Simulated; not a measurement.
# Single-point calculation, with input and output: La$_{2}$Hg$_{4}$S

- system: La$_{2}$Hg$_{4}$S (slab, 7 atoms in the cell)
- method: DFT, PBE, plane waves, PAW, no spin polarisation

Figures and captions count atoms from 1; the log counts them from 0 in places.

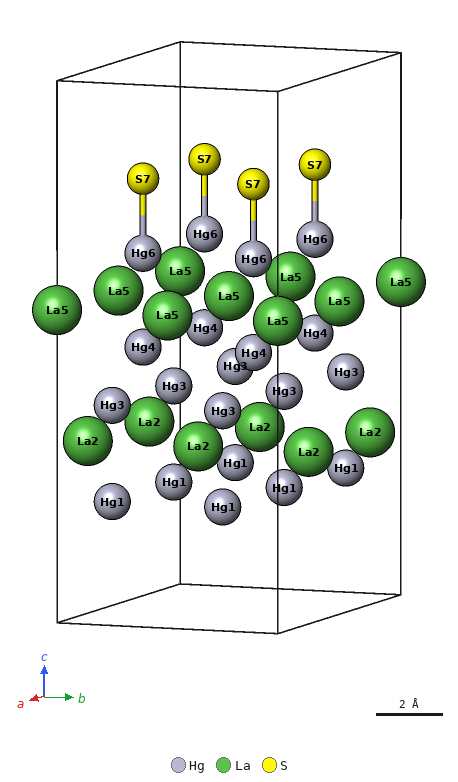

Figure 1. The structure (ball-and-stick view of the 2 × 2 repeat of the cell, with the vacuum cut short, seen slightly off an axis; atoms are numbered from 1 in the order of the input).

## Input
```yaml
crystal:
  lattice:
    - [5.0935480956, 0.0, 0.0]
    - [0.0, 3.5996167957, 0.0]
    - [0.0, 0.0, 26.3519034104]
  atoms:
    - { symbol: Hg, position: [0.0, 0.5, 0.322557345] }
    - { symbol: La, position: [0.5, 0.0, 0.3783552378] }
    - { symbol: Hg, position: [0.0, 0.5, 0.4341531306] }
    - { symbol: Hg, position: [0.5, 0.5, 0.4903501722] }
    - { symbol: La, position: [0.0, 0.0, 0.5415296253] }
    - { symbol: Hg, position: [0.5, 0.5, 0.5992316184] }
    - { symbol: S, position: [0.5, 0.5, 0.6857710475] }
  symmetry: { detect: false }
basis:
  ecutwfc: 420
kpoints:
  mp_grid: { grid: [5, 6, 1] }
hamiltonian:
  xc: pbe
scf:
  occupations: { method: gaussian, width: 0.1 }
  mixing: { preconditioner: ldos }
output:
  forces: true
  eigenvalues: true
efield:
  axis: 3
  dipole_correction: true
  ramp_width: 0.04
```

Run as:
```bash
dft run input.yaml --threads 4 --pin off --max-ram 10240MiB --backend cpu --events-out ev --progress --plain --runs-dir out
```

## Output
```
Engine: dft, aarch64-unknown-linux-gnu
Pseudopotentials: kind: paw
Pseudopotential: Hg, paw, valence charge 20, recommended cutoff 420 eV (normal), Hg.paw
Pseudopotential: La, paw, valence charge 11, recommended cutoff 420 eV (normal), La.paw
Pseudopotential: S, paw, valence charge 6, recommended cutoff 420 eV (normal), S.paw
Functional definition: PBE
  parameter kappa = 0.804
  parameter beta = 0.06672455060314922
  exchange = pbe_x(kappa = kappa, mu = beta*pi^2/3)
  correlation = pbe_c(beta = beta)
Crystal: 7 atoms, lattice volume = 483.157 Å³
Basis set: ecut = 420 eV, 9437 PW (Γ), exchange–correlation on 72×50×360 points (8 copies of the dense FFT grid, shifted against one another)
Bands: 65, of which v1, the nominal top of the filled ones, is band 54 counted from 1 (53 counted from 0)
Symmetry: 1 space group operations
k-points: 16 of 30 (time reversal used)
Non-local potential: Hg, projectors of the file, l = 0: 3, l = 1: 2, l = 2: 2, l = 3: 1
Non-local potential: La, projectors of the file, l = 0: 3, l = 1: 2, l = 2: 2, l = 3: 3
Non-local potential: S, projectors of the file, l = 0: 2, l = 1: 2, l = 2: 2
PAW form: soft (Blöchl's): semilocal exchange-correlation on the pseudo side does not see the compensation charge
PAW one-centre angular grid: Hg, 590 points (default); XC on 64 Gauss nodes
PAW one-centre angular grid: La, 590 points (default); XC on 64 Gauss nodes
PAW one-centre angular grid: S, 110 points (default); XC on 64 Gauss nodes
Initial density: superposition of atomic densities (neutral atoms: chi_scale 0, normalization atom), corrected by the library's trained network
Initial wavefunctions: pseudopotential atomic-orbital guess
Functional: x = pbe(κ = 0.804, μ = 0.2195149727645171), c = pbe(β = 0.06672455060314922)
SCF iter   1: F=—  HF=-68656.953367 eV  |F-HF|=—  |Δ(HF+E_count)|=         —  Δρ=1.44e-2  dr2=2.80e1  ethr=1.77e-3  p=-0.341 e·Å  D=-1.28e-1 V/Å  ΔV_dip=3.37 eV  dr2_dipole=1.66e1  V_vac-E_F(+/−)=6.91/3.54 eV  ⟨swp⟩=8.8  Hψ=4649  notcnv=0
efield: sawtooth ramp at fractional position 0.9842 (placed from the atoms, in the widest stretch of the axis that holds none; the zero of the levels goes with the place), width 0.0400; the density the first Hamiltonian is built on has a dipole p = -0.341 e·Å; the dipole correction subtracts the counter field D = -1.28e-1 V/Å, which shifts the + side's vacuum level by +3.37 eV against the − side's; the planar-averaged density in the ramp window peaks in size at 8.9e-6 e/Å³
SCF iter   2: F=—  HF=-68656.566704 eV  |F-HF|=—  |Δ(HF+E_count)|=   3.87e-1  Δρ=6.43e-3  dr2=8.97e-1  ethr=1.77e-3  p=-0.171 e·Å  D=-6.40e-2 V/Å  ΔV_dip=1.69 eV  dr2_dipole=4.68e-1  V_vac-E_F(+/−)=6.10/4.42 eV  ⟨swp⟩=3.8  Hψ=1943  notcnv=0  defer=51
SCF iter   3: F=—  HF=-68656.557220 eV  |F-HF|=—  |Δ(HF+E_count)|=   9.48e-3  Δρ=6.05e-3  dr2=2.41e0  ethr=8.30e-4  p=-0.178 e·Å  D=-6.65e-2 V/Å  ΔV_dip=1.75 eV  dr2_dipole=1.10e0  V_vac-E_F(+/−)=6.10/4.35 eV  ⟨swp⟩=3.0  Hψ=1737  notcnv=0  defer=52  recentre
SCF iter   4: F=—  HF=-68656.500205 eV  |F-HF|=—  |Δ(HF+E_count)|=   5.70e-2  Δρ=1.01e-3  dr2=3.41e-2  ethr=8.30e-4  p=-0.200 e·Å  D=-7.50e-2 V/Å  ΔV_dip=1.98 eV  dr2_dipole=1.30e-2  V_vac-E_F(+/−)=6.24/4.27 eV  ⟨swp⟩=2.3  Hψ=1143  notcnv=0  defer=50
SCF iter   5: F=—  HF=-68656.499205 eV  |F-HF|=—  |Δ(HF+E_count)|=   1.00e-3  Δρ=4.06e-4  dr2=2.40e-3  ethr=3.15e-5  p=-0.202 e·Å  D=-7.56e-2 V/Å  ΔV_dip=1.99 eV  dr2_dipole=5.76e-4  V_vac-E_F(+/−)=6.27/4.28 eV  ⟨swp⟩=2.4  Hψ=1604  notcnv=0  defer=43
SCF iter   6: F=—  HF=-68656.499121 eV  |F-HF|=—  |Δ(HF+E_count)|=   8.41e-5  Δρ=1.37e-4  dr2=3.10e-4  ethr=2.22e-6  p=-0.201 e·Å  D=-7.51e-2 V/Å  ΔV_dip=1.98 eV  dr2_dipole=3.97e-5  V_vac-E_F(+/−)=6.26/4.28 eV  ⟨swp⟩=2.4  Hψ=1518  notcnv=0  defer=43
SCF iter   7: F=—  HF=-68656.499116 eV  |F-HF|=—  |Δ(HF+E_count)|=   5.73e-6  Δρ=5.32e-5  dr2=5.88e-5  ethr=2.87e-7  p=-0.200 e·Å  D=-7.49e-2 V/Å  ΔV_dip=1.97 eV  dr2_dipole=1.10e-5  V_vac-E_F(+/−)=6.25/4.28 eV  ⟨swp⟩=2.1  Hψ=1505  notcnv=0  defer=43
SCF iter   8: F=—  HF=-68656.498928 eV  |F-HF|=—  |Δ(HF+E_count)|=   1.87e-4  Δρ=1.93e-5  dr2=5.90e-6  ethr=5.45e-8  p=-0.200 e·Å  D=-7.49e-2 V/Å  ΔV_dip=1.97 eV  dr2_dipole=1.07e-6  V_vac-E_F(+/−)=6.26/4.28 eV  ⟨swp⟩=2.0  Hψ=1527  notcnv=0  defer=46
SCF iter   9: F=—  HF=-68656.498929 eV  |F-HF|=—  |Δ(HF+E_count)|=   8.77e-7  Δρ=8.96e-6  dr2=9.25e-7  ethr=5.46e-9  p=-0.200 e·Å  D=-7.49e-2 V/Å  ΔV_dip=1.97 eV  dr2_dipole=4.69e-8  V_vac-E_F(+/−)=6.26/4.28 eV  ⟨swp⟩=2.1  Hψ=1573  notcnv=0  defer=46
SCF iter  10: F=—  HF=-68656.498929 eV  |F-HF|=—  |Δ(HF+E_count)|=   8.99e-9  Δρ=2.92e-6  dr2=1.06e-7  ethr=8.56e-10  p=-0.200 e·Å  D=-7.49e-2 V/Å  ΔV_dip=1.97 eV  dr2_dipole=1.56e-9  V_vac-E_F(+/−)=6.26/4.28 eV  ⟨swp⟩=2.0  Hψ=1476  notcnv=0  defer=46
SCF iter  11: F=-68656.498929 eV  HF=-68656.498929 eV  |F-HF|=2.98e-9  |Δ(HF+E_count)|=   2.21e-8  Δρ=1.27e-6  dr2=1.98e-8  ethr=9.26e-11  p=-0.200 e·Å  D=-7.49e-2 V/Å  ΔV_dip=1.97 eV  dr2_dipole=4.89e-11  V_vac-E_F(+/−)=6.26/4.28 eV  ⟨swp⟩=17.5  Hψ=5636  notcnv=0
SCF 1 converged in 11 iterations: F = -68656.498929 eV  dr2 = 1.98e-8
  greatest PAW one-centre occupation: 1.000 electrons in one spin orbital (limit 2), on the Hg atom at site 5 (counted from 0), in its partial waves of l = 0
```

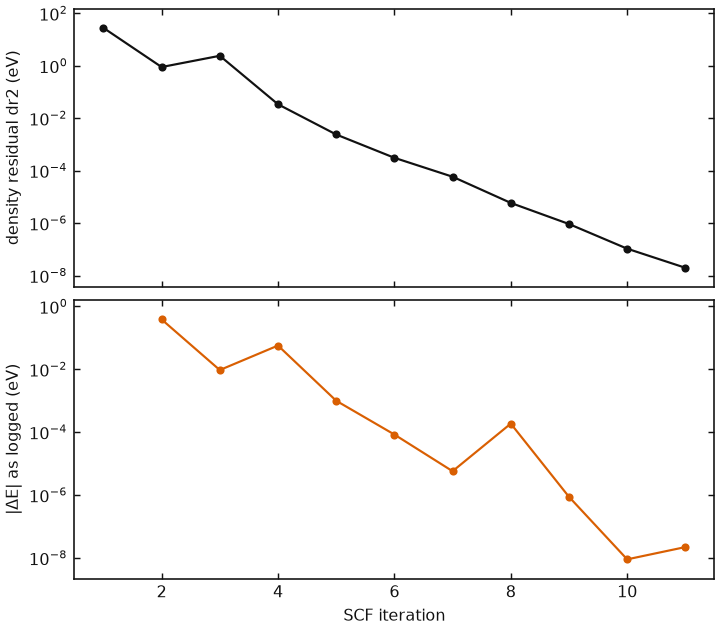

Figure 2. Convergence of the self-consistent field: density residual dr2 and size of the energy change against the SCF iteration. The residual comes down, with one marked jump up, by a factor of about 2.5, at step 3.

```
SCF converged after 11 iterations
Free energy (F): -68656.498929 eV
Harris-Foulkes:  -68656.498929 eV  (|F-HF|=2.98e-9)
Internal energy: -68656.481141 eV  (E = F + TS)
E sigma→0 (E₀):  -68656.490035 eV
Entropy (-TS):   -0.017789 eV (-2.541 meV/atom)
Fermi energy:    1.717461 eV
Dipole field:    D = -0.074927 V/Å  (p = -0.200061 e·Å, saw-weighted, corrected)
Work function:   Φ+ = 6.2585 eV   Φ− = 4.2840 eV
Levels:          The Fermi level and band energies are counted from a zero that moves with the ramp; work functions are not
--- Per-component energies (eV) ---
  E_band       = -2960.894761
  E_kinetic    = 2900.620967
  E_local      = -113408.398263  (includes V_loc(G=0)·N_el)
  E_nonlocal   = 502.522489
  E_hartree    = 55187.458136
  E_xc         = -1256.427988
  E_vxc        = -1430.196446  (∫ρ·V_xc dr)
  E_paw        = -51207.454080  (= ΣΔE_a)
  E_vpaw       = -1893.881790  (= ΣTr[D̂ρ^β])
  E_aug_tail   = 0.003760  (compensation charges beyond the density's cutoff)
  E_efield     = 0.007495  (sawtooth field / dipole correction)
  E_vefield    = -6.482013  (∫n·V_field dr)
  E_ewald      = 38625.186343
  E_smearing   = -0.017789  (= −TS)
  E_closure    = -0.000000  (closes the sum)
  Σ components = -68656.498929   (vs F -68656.498929, Δ=0.00e0)
--- Forces (eV/Å), atoms counted from 1 ---
  atom   1  Hg     0.00000002    -0.00000000    -0.45808759
  atom   2  La     0.00000005    -0.00000006     0.24745845
  atom   3  Hg     0.00000004    -0.00000003     0.21060176
  atom   4  Hg    -0.00000000     0.00000002    -0.03613980
  atom   5  La    -0.00000001    -0.00000006     0.04785471
  atom   6  Hg     0.00000001     0.00000002    -0.02906766
  atom   7  S     -0.00000000     0.00000000     0.01734157
  max |Σ_I F_I| component: 3.86e-5 eV/Å
--- Band table (eV; the first three rows and the last of 16) ---
  k-point 0: bands = ["-113.7644", "-113.6402", "-113.6013", "-113.2883", "-62.2309", "-62.1734", "-62.1499", "-62.0790", "-62.0592", "-62.0450", "-62.0375", "-62.0155", "-62.0014", "-61.7617", "-61.7208", "-61.6828", "-31.7645", "-31.6208", "-15.5501", "-15.4904", "-15.3464", "-15.3378", "-14.8950", "-14.7869", "-10.3330", "-6.3262", "-6.2429", "-6.0946", "-5.8728", "-5.8109", "-5.7014", "-5.6826", "-5.6757", "-5.6734", "-5.5614", "-5.4493", "-5.4234", "-5.4176", "-5.2574", "-5.2354", "-5.1284", "-5.1160", "-4.9881", "-4.9634", "-4.9193", "-4.8427", "-4.3140", "-2.7627", "-1.2440", "0.6235", "0.6255", "0.9116", "1.1545", "1.3182", "2.0285", "2.3730", "2.3879", "2.6136", "2.7717", "2.8448", "2.8992", "2.9517", "3.0135", "3.0421", "3.0757"]
  k-point 1: bands = ["-113.7644", "-113.6402", "-113.6013", "-113.2883", "-62.2309", "-62.1733", "-62.1508", "-62.0789", "-62.0592", "-62.0459", "-62.0374", "-62.0155", "-62.0023", "-61.7616", "-61.7217", "-61.6828", "-31.7397", "-31.5959", "-15.5126", "-15.4582", "-15.3105", "-15.3052", "-15.1773", "-15.0679", "-10.2633", "-6.2874", "-6.2072", "-6.1107", "-5.8624", "-5.8138", "-5.7464", "-5.7024", "-5.6389", "-5.5741", "-5.4774", "-5.3908", "-5.3399", "-5.2858", "-5.2646", "-5.2122", "-5.1587", "-5.1571", "-5.0369", "-4.9135", "-4.9047", "-4.8432", "-3.9165", "-2.6363", "-1.0369", "0.7308", "0.8958", "1.0344", "1.3533", "1.8108", "1.9585", "2.3094", "2.4962", "2.5100", "2.6188", "2.8051", "2.8689", "2.9764", "2.9902", "3.0075", "3.0396"]
  k-point 2: bands = ["-113.7644", "-113.6401", "-113.6013", "-113.2883", "-62.2308", "-62.1732", "-62.1526", "-62.0788", "-62.0591", "-62.0476", "-62.0373", "-62.0153", "-62.0041", "-61.7615", "-61.7235", "-61.6827", "-31.6893", "-31.5454", "-15.6952", "-15.5822", "-15.4346", "-15.3928", "-15.2387", "-15.2361", "-10.1180", "-6.2434", "-6.1563", "-6.1306", "-6.0119", "-5.8958", "-5.8103", "-5.7559", "-5.7334", "-5.5874", "-5.4458", "-5.3209", "-5.3129", "-5.2512", "-5.2182", "-5.1213", "-5.1116", "-5.0127", "-4.9128", "-4.9060", "-4.7380", "-4.0342", "-2.9221", "-2.2011", "-0.4749", "0.2042", "0.6107", "1.0569", "1.1374", "1.5188", "2.0728", "2.1304", "2.4728", "2.5482", "2.5630", "2.7494", "2.8074", "2.8603", "2.9276", "2.9829", "3.0171"]
  k-point 15: bands = ["-113.7644", "-113.6401", "-113.6013", "-113.2883", "-62.2309", "-62.1733", "-62.1508", "-62.0761", "-62.0622", "-62.0457", "-62.0341", "-62.0187", "-62.0024", "-61.7616", "-61.7217", "-61.6828", "-31.7383", "-31.5945", "-15.5164", "-15.5007", "-15.3580", "-15.3008", "-15.1735", "-15.0642", "-10.2499", "-6.3190", "-6.2541", "-6.1413", "-5.9440", "-5.8364", "-5.7319", "-5.6706", "-5.6078", "-5.5234", "-5.4839", "-5.4078", "-5.3619", "-5.2657", "-5.2324", "-5.2217", "-5.1623", "-5.0430", "-4.9563", "-4.8723", "-4.7898", "-4.0423", "-3.4705", "-2.6264", "-2.2304", "0.1560", "0.2925", "1.2808", "1.3303", "1.4008", "2.0246", "2.2536", "2.5115", "2.6373", "2.7542", "2.8784", "2.9360", "2.9734", "2.9873", "3.0074", "3.0447"]
```

## Key numbers

- outcome: converged
- electrons treated: 108
- free energy: −68656.4989 eV
- Fermi energy: 1.717 eV
- gap on the k-point mesh: none (metallic)
- largest force (length of the vector): 0.458 eV/Å
- hardware: 4 threads of Arm Neoverse V2, 24 GiB of memory available, shared host
- wall time: 12 s (CPU time 47 s)
- peak memory: 1.1 GiB

Settings chosen away from the usual ones: kpoints.mp_grid.grid set to [5, 6, 1] (from [6, 8, 1]); crystal.symmetry set to {"detect": false}; scf.mixing.preconditioner set to ldos. These settings are looser than, or depart from, a standard set-up, so the numbers are not reference values for this system. Spin–orbit coupling is left out, which matters for Hg.
